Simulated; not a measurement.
**How many bands does the GW gap of CdSe (Cadmoselite) need?**

Wanted: a G0W0 gap for CdSe (Cadmoselite) that is converged in bands and cutoff, or an estimate of the limit.

Program: an electronic-structure code. Level of theory: G0W0 on PBE, plane waves, PAW. Results are calculated unless marked as measured.

The database entry behind the starting cell differs from later determinations by our own check (inner coordinate of an old entry), so it need not match the best structure at ambient conditions.

### Step 1. Set-up

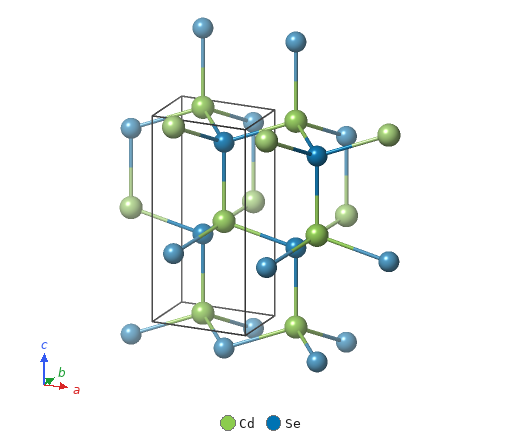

The starting structure, seen slightly off an axis (cadmium green, selenium blue). 2×1×1 cells are drawn. Some periodic images of atoms are drawn too.

As a file:

```cif
data_structure
_symmetry_space_group_name_H-M 'P6_3mc'
_symmetry_Int_Tables_number 186
_cell_length_a 4.3000
_cell_length_b 4.3000
_cell_length_c 7.0200
_cell_angle_alpha 90.000
_cell_angle_beta 90.000
_cell_angle_gamma 120.000
_cell_volume 112.41
loop_
_atom_site_label
_atom_site_type_symbol
_atom_site_symmetry_multiplicity
_atom_site_Wyckoff_symbol
_atom_site_fract_x
_atom_site_fract_y
_atom_site_fract_z
_atom_site_occupancy
Cd1 Cd 2 b 0.33333 0.66667 0.00000 1
Se1 Se 2 b 0.33333 0.66667 0.38500 1
```

The cell and positions come from the Crystallography Open Database and are kept as given unless a step says otherwise.

### Step 2. 468 empty bands, screening to 150 eV

Now the one-shot GW correction: screening in the RPA, then the self-energy of the levels asked for. This step takes hard PAW files.

Input file input.yaml:

```yaml
crystal:
  lattice:
    - [4.3, 0.0, 0.0]
    - [-2.15, 3.7239092363, 0.0]
    - [0.0, 0.0, 7.02]
  atoms:
    - { symbol: Cd, position: [0.3333333333, 0.6666666667, 0.0] }
    - { symbol: Cd, position: [0.6666666667, 0.3333333333, 0.5] }
    - { symbol: Se, position: [0.3333333333, 0.6666666667, 0.385] }
    - { symbol: Se, position: [0.6666666667, 0.3333333333, 0.885] }
kpoints:
  mp_grid: { grid: [6, 6, 4] }
hamiltonian:
  xc: pbe
  pseudopotentials: { kind: paw, source: dft }
scf:
  occupations: { method: fixed }
gw:
  n_empty_bands: 468
  ecut_chi: 150
  qp_bands: [v2, c2]
  qp_kpoints: band_edges
  screening: { model: contour_deformation }
```

The run is started by

```
dft run input.yaml --threads 3 --pin off --max-ram 92160MiB --backend cuda --events-out ev --progress --plain --runs-dir out --devices 1 --max-vram 13GiB
```

Numbers of over 12 decimals in the logs are rounded to 6 here.

The log of the run:

```text
GPUs: using 1 of 1 available (devices: 1).
Engine: dft, x86_64-unknown-linux-gnu
Pseudopotentials: kind: paw
Pseudopotential: Cd, paw, valence charge 20, recommended cutoff 520 eV (normal), Cd.paw
Pseudopotential: Se, paw, valence charge 16, recommended cutoff 580 eV (normal), Se.paw
Functional definition: PBE
  parameter kappa = 0.804
  parameter beta = 0.066725
  exchange = pbe_x(kappa = kappa, mu = beta*pi^2/3)
  correlation = pbe_c(beta = beta)
device memory: the entry about to start is reckoned to put 2.2 GiB on a device that reports 41.5 GiB free (of which the cap on the GPU budget leaves the run 13.0 GiB)
GPU FFT provider: cuFFT
GPU libraries: cuBLAS 13.8.2, cuFFT 12.4.0, cuSOLVER 12.3.4
Crystal: 4 atoms, lattice volume = 112.410 Å³
Basis set: ecut = 580 eV, 3573 PW (Γ)
Bands: 44, of which v1, the nominal top of the filled ones, is band 36 counted from 1 (35 counted from 0)
Symmetry: 12 space group operations
Space group: P63mc (ITA 186), of the structure as read, at distance tolerance 4.8e-5 Å
k-points: 21 of 144 (time reversal used)
Non-local potential: Cd, projectors of the file, l = 0: 3, l = 1: 3, l = 2: 2, l = 3: 2
Non-local potential: Se, projectors of the file, l = 0: 2, l = 1: 2, l = 2: 3, l = 3: 1
PAW form: soft (Blöchl's): semilocal exchange-correlation on the pseudo side does not see the compensation charge
PAW one-centre angular grid: Cd, 590 points (default); XC on 64 Gauss nodes
PAW one-centre angular grid: Se, 590 points (default); XC on 64 Gauss nodes
Initial density: superposition of atomic densities (chi_scale 0.1, normalization cell, long waves kept (reshape's long-wave potential 0.00 eV rms))
Initial wavefunctions: pseudopotential atomic-orbital guess
GPU buffer pool allocated for 77760 grid points (all kernels)
GPU transforms: local potential and band sums: pruned to the plane-wave sphere, on 36×36×60
Functional: x = pbe(κ = 0.804, μ = 0.219515), c = pbe(β = 0.066725)
SCF iter   1: F=—  HF=-27453.832892 eV  |F-HF|=—  |Δ(HF+E_count)|=         —  Δρ=5.78e-2  dr2=3.70e0  ethr=3.10e-3  ⟨swp⟩=3.9  Hψ=2754  notcnv=0  defer=110
preconditioner: auto → Resta (q_TF=auto, 2.533 Å⁻¹)  ε∞=3.6  [insulator: Δε(μ)=0.366 eV  Ē_g=12.976 eV  n_scr=34 (ndim 8)  ℏωp=21.0 eV  f_vac=0.161  ε∞_Penn≈3.6]
SCF iter   2: F=—  HF=-27452.591244 eV  |F-HF|=—  |Δ(HF+E_count)|=    1.24e0  Δρ=1.82e-2  dr2=2.79e-1  ethr=3.10e-3  ⟨swp⟩=2.9  Hψ=1856  notcnv=0  defer=109
SCF iter   3: F=—  HF=-27452.512727 eV  |F-HF|=—  |Δ(HF+E_count)|=   7.85e-2  Δρ=9.02e-3  dr2=5.58e-2  ethr=3.88e-4  ⟨swp⟩=3.0  Hψ=1849  notcnv=0  defer=125
SCF iter   4: F=—  HF=-27452.502130 eV  |F-HF|=—  |Δ(HF+E_count)|=   1.06e-2  Δρ=1.00e-3  dr2=2.52e-3  ethr=7.76e-5  ⟨swp⟩=2.0  Hψ=1639  notcnv=0  defer=125
SCF iter   5: F=—  HF=-27452.502321 eV  |F-HF|=—  |Δ(HF+E_count)|=   1.90e-4  Δρ=5.05e-4  dr2=4.56e-4  ethr=3.50e-6  ⟨swp⟩=2.0  Hψ=1513  notcnv=0  defer=125
SCF iter   6: F=—  HF=-27452.502756 eV  |F-HF|=—  |Δ(HF+E_count)|=   4.35e-4  Δρ=2.09e-4  dr2=7.85e-5  ethr=6.33e-7  ⟨swp⟩=2.0  Hψ=1511  notcnv=0  defer=125
SCF iter   7: F=—  HF=-27452.502920 eV  |F-HF|=—  |Δ(HF+E_count)|=   1.65e-4  Δρ=4.19e-5  dr2=1.92e-6  ethr=1.09e-7  ⟨swp⟩=2.0  Hψ=1339  notcnv=0  defer=111
SCF iter   8: F=-27452.502929 eV  HF=-27452.502928 eV  |F-HF|=3.19e-7  |Δ(HF+E_count)|=   8.12e-6  Δρ=7.37e-6  dr2=8.20e-8  ethr=1.39e-10  ⟨swp⟩=8.8  Hψ=4250  notcnv=0
SCF 1 converged in 8 iterations: F = -27452.502929 eV  dr2 = 8.20e-8
  greatest PAW one-centre occupation: 0.999 electrons in one spin orbital (limit 2), on the Cd atom at site 1 (counted from 0), in its partial waves of l = 0
device memory: the entry about to start is reckoned to put 2.3 GiB (of the 2.5 GiB reckoned in all, the device holds 0.2 GiB already) on a device that reports 41.3 GiB free (of which the cap on the GPU budget leaves the run 12.8 GiB)
NSCF: frozen V_eff on 21 k-points, pencils in batches of 32, up to order 176
the band table was solved once the SCF had ended and its energy, with any forces and stress, was formed, with the checks that follow a solve (3562 applications of the Hamiltonian). They found nothing against the state; the energy, forces and stress were not computed again (output.eigenvalues in the input reference)
device memory: the entry about to start is reckoned to put 7.4 GiB on a device that reports 43.5 GiB free (of which the cap on the GPU budget leaves the run 13.0 GiB)
NSCF: frozen V_eff on 21 k-points
G₀W₀ screening: q 1/21
[... further progress lines ...]
SCF converged after 8 iterations
Free energy (F): -27452.502929 eV
Harris-Foulkes:  -27452.502928 eV  (|F-HF|=3.19e-7)
Internal energy: -27452.502929 eV  (E = F + TS)
E sigma→0 (E₀):  -27452.502929 eV
Fermi energy:    7.779340 eV
--- Per-component energies (eV) ---
  E_band       = -1757.534923
  E_kinetic    = 1808.185006
  E_local      = -16405.589754  (includes V_loc(G=0)·N_el)
  E_nonlocal   = 1924.680405
  E_hartree    = 5599.049409
  E_xc         = -754.657598
  E_vxc        = -783.831931  (∫ρ·V_xc dr)
  E_paw        = -11301.167253  (= ΣΔE_a)
  E_vpaw       = 500.915620  (= ΣTr[D̂ρ^β])
  E_aug_tail   = -0.000376  (compensation charges beyond the density's cutoff)
  E_ewald      = -8323.002769
  E_smearing   = -0.000000  (= −TS)
  E_closure    = 0.000000  (closes the sum)
[...]
gw.qp_kpoints: band_edges: 14 of 21 stored k-points solved, in 1 pass; an edge of the gap read off the rows below is read off those points alone
    valence top: of the k-points left out ik 12 came nearest to being solved in a further pass, in band 36 (counted from 1, as in the quasiparticle table): it holds the edge there only if its correction is more favourable than any solved in that band by at least 0.559 eV; those differ by 0.134 eV
    conduction bottom: of the k-points left out ik 12 came nearest to being solved in a further pass, in band 37 (counted from 1, as in the quasiparticle table): it holds the edge there only if its correction is more favourable than any solved in that band by at least 2.342 eV; those differ by 0.157 eV
  `?` marks the rows in doubt; gw_qp.tsv's column doubts and the gw_qp event give each row's grounds
    ik  band        ε_KS         Σx   Σc(E_QP)       V_xc       Z   E_QP_lin       E_QP  E_QP is
     0    35      7.7793   -19.9292     1.8156   -17.4819  0.7340     7.0645     7.1476  root ?
     0    36      7.7793   -19.9292     1.8156   -17.4819  0.7340     7.0645     7.1476  root ?
     0    37      8.4807    -9.4631    -3.3798   -12.8672  0.7682     8.5050     8.5049  root
     0    38      9.9010    -8.5066    -3.8592   -12.4862  0.7632    10.0221    10.0213  root
     1    35      7.6668   -19.7791     1.8630   -17.2784  0.7331     6.9405     7.0291  root ?
     1    36      7.6668   -19.7791     1.8630   -17.2784  0.7331     6.9405     7.0291  root ?
     1    37      9.5064   -10.6689    -3.2356   -13.9092  0.7573     9.5112     9.5112  root
     1    38     10.0050    -8.5323    -3.8747   -12.5287  0.7621    10.1274    10.1266  root
     2    35      7.4067   -19.4348     1.9589   -16.8271  0.7310     6.6570     6.7579  root ?
     2    36      7.4067   -19.4348     1.9589   -16.8271  0.7310     6.6570     6.7579  root ?
     2    37     10.1180    -9.1525    -3.8006   -13.0612  0.7581    10.2268    10.2261  root
     2    38     10.1180    -9.1525    -3.8006   -13.0612  0.7581    10.2268    10.2261  root
     3    35      7.5637   -19.6188     1.8942   -17.0829  0.7322     6.8293     6.9220  root ?
     3    36      7.5805   -19.0893     1.8474   -16.6006  0.7310     6.8470     6.9392  root ?
     3    37      9.7964   -10.5103    -3.3513   -13.8907  0.7569     9.8256     9.8255  root
     3    38     10.8874    -8.9947    -4.0089   -13.1583  0.7533    11.0437    11.0421  root
     4    35      7.3009   -18.9377     1.9468   -16.3413  0.7291     6.5494     6.6513  root ?
     4    36      7.4289   -19.4294     1.9421   -16.8402  0.7310     6.6832     6.7819  root ?
     4    37     10.2744   -10.1084    -3.5959   -13.7731  0.7539    10.3435    10.3432  root
     4    38     10.9761    -9.0456    -4.0483   -13.2559  0.7517    11.1398    11.1381  root
     5    35      7.1238   -19.0215     2.0461   -16.3184  0.7283     6.3546     6.4668  root ?
     5    36      7.1238   -19.0215     2.0461   -16.3184  0.7283     6.3546     6.4668  root ?
     5    37     10.9682    -9.4472    -4.0164   -13.6139  0.7483    11.1199    11.1184  root
     5    38     10.9682    -9.4472    -4.0164   -13.6139  0.7483    11.1199    11.1184  root
     6    35      7.0146   -18.3128     2.0445   -15.6090  0.7258     6.2394     6.3553  root ?
     6    36      7.1463   -19.0336     2.0464   -16.3305  0.7281     6.3782     6.4896  root ?
     6    37     10.7885    -9.2185    -3.9637   -13.3253  0.7524    10.9329    10.9316  root
     6    38     11.2063    -7.8573    -3.9668   -11.9264  0.7587    11.3093    11.3087  root
     7    35      6.9852   -18.8149     2.0973   -16.0569  0.7267     6.2065     6.3246  root ?
     7    36      6.9979   -18.5137     2.0814   -15.7721  0.7254     6.2203     6.3376  root ?
     7    37     10.6273    -8.1971    -3.8701   -12.1565  0.7600    10.7170    10.7166  root
     7    38     11.3357    -8.1787    -4.0559   -12.3651  0.7549    11.4672    11.4661  root
     8    35      6.6268   -18.3542     2.1171   -15.4711  0.7222     5.8268     5.8608  root ?
     8    36      6.6268   -18.3542     2.1171   -15.4711  0.7222     5.8268     5.8608  root ?
     8    37     11.0226    -8.0452    -3.9411   -12.0791  0.7580    11.1159    11.1154  root
     8    38     11.0226    -8.0452    -3.9411   -12.0791  0.7580    11.1159    11.1154  root
     9    35      6.5438   -17.7810     2.1192   -14.8887  0.7206     5.7374     5.7707  root ?
     9    36      6.9484   -18.7493     2.0372   -15.9744  0.7261     6.1664     6.2107  root ?
     9    37     11.0104    -8.7681    -4.0666   -12.9962  0.7531    11.1736    11.1719  root
     9    38     11.0937    -7.7398    -3.8791   -11.6921  0.7614    11.1671    11.1669  root
    10    35      6.7212   -18.1354     2.0864   -15.2860  0.7224     5.9238     5.9584  root ?
    10    36      6.7786   -18.5246     2.0763   -15.6929  0.7242     5.9866     6.0233  root ?
    10    37     10.6169    -7.9754    -3.8523   -11.9109  0.7621    10.7005    10.7001  root
    10    38     11.1463    -7.8320    -3.9198   -11.8335  0.7598    11.2283    11.2279  root
    11    35      6.4896   -17.9744     2.1311   -15.0812  0.7193     5.6918     5.7275  root ?
    11    36      6.4896   -17.9744     2.1311   -15.0812  0.7193     5.6918     5.7275  root ?
    11    37     10.7726    -7.8264    -3.8448   -11.7371  0.7624    10.8388    10.8385  root
    11    38     10.7726    -7.8264    -3.8448   -11.7371  0.7624    10.8388    10.8385  root
    17    35      6.6290   -18.0620     2.0972   -15.2045  0.7212     5.8330     5.8688  root ?
    17    36      6.6290   -18.0620     2.0972   -15.2045  0.7212     5.8330     5.8688  root ?
    17    37     11.3511    -8.2443    -4.0275   -12.3938  0.7549    11.4739    11.4730  root
    17    38     11.3511    -8.2443    -4.0275   -12.3938  0.7549    11.4739    11.4730  root
    20    35      6.7244   -18.1792     2.0871   -15.3333  0.7220     5.9300     5.9656  root ?
    20    36      6.7244   -18.1792     2.0871   -15.3333  0.7220     5.9300     5.9656  root ?
    20    37     11.5809    -8.1544    -4.1477   -12.4630  0.7538    11.7435    11.7418  root
    20    38     11.5809    -8.1544    -4.1477   -12.4630  0.7538    11.7435    11.7418  root
```

Wall time 80 s (1 × NVIDIA H100 80GB HBM3 (shared by 6 runs) with 3 threads of AMD EPYC 7R13 (Zen 3), shared host); peak memory 2.8 GiB; 2.1 min of CPU time.

The column dr2 measures how far the density is from self-consistency, as an energy; F and HF (Harris–Foulkes) agree once it is small.

Numbers from this step:

```yaml
bands_summed: 504
rpa_eps_infinity_on_this_mesh_eigenvalues: 10.97, 11.30, 11.30
plane_waves_in_the_screening_matrix: 465
q_points_in_the_mesh: 144
g0w0_gap_on_the_mesh: 1.357 eV
k_of_the_valence_top: 0, 0, 0
k_of_the_conduction_bottom: 0, 0, 0
starting_gap_on_the_mesh: 0.7013 eV
z_at_the_valence_top: 0.7340
z_at_the_conduction_bottom: 0.7682
least_direct_g0w0_gap_on_the_computed_points: 1.357 eV
```

The gap on the mesh goes from 0.70 eV to 1.36 eV, a correction of +0.66 eV. The program marks an edge row as in doubt. Between the two edge states, bare exchange in place of the xc potential would open the gap by 5.85 eV, and correlation takes back 5.20 eV.

[end of part 1 of 2]

[Paths, hosts, dates, memory and timing lines, banners, echoed tables and standing remarks are left out of the program output.]

[Logs are printed without paths, hosts, clocks, repeated set-up lines and the standing remarks that a program may print on its own settings, such as how far it seeks lower states.]

[Runs of the session that timed out or met a known fault of the program may be left out.]

[Cells called generated may have been cut or substituted from an entry of the Crystallography Open Database or the Materials Project.]

[Hosts, paths, dates, database ids (printed as entryN), source tags and the programs' standing remarks are cut or masked in the printed files.]
